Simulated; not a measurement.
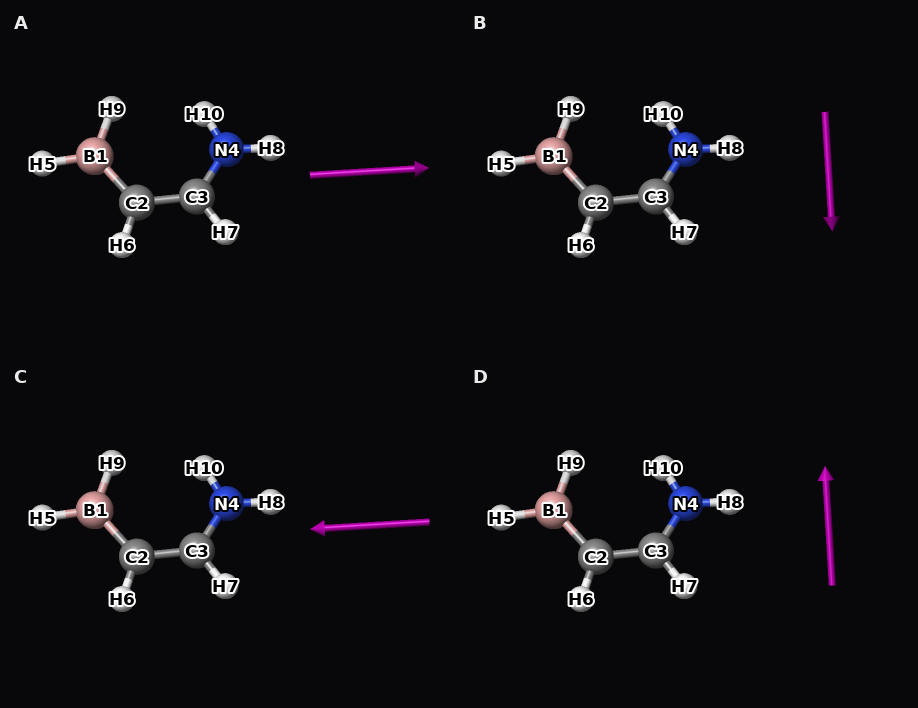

The same molecule four times, each with an arrow. The computed structure is the end point of a PBE-D4/def2-SVP optimisation. No frequency run is at hand to confirm it as a minimum. Properties computed with RKS PBE-D4/def2-SVP.

Question: Which arrow points along the dipole moment, from the negative to the positive end?

Answer: A. The dipole moment is 4.21 D; it points from the side of H5 to the side of H8 (the outermost atoms at the two ends).

Time and hardware: the run behind this (10 atoms in its input) took 38 s of wall time on 2 threads of Arm Neoverse V1. The host was shared, so the time is rough. The program was a development build.
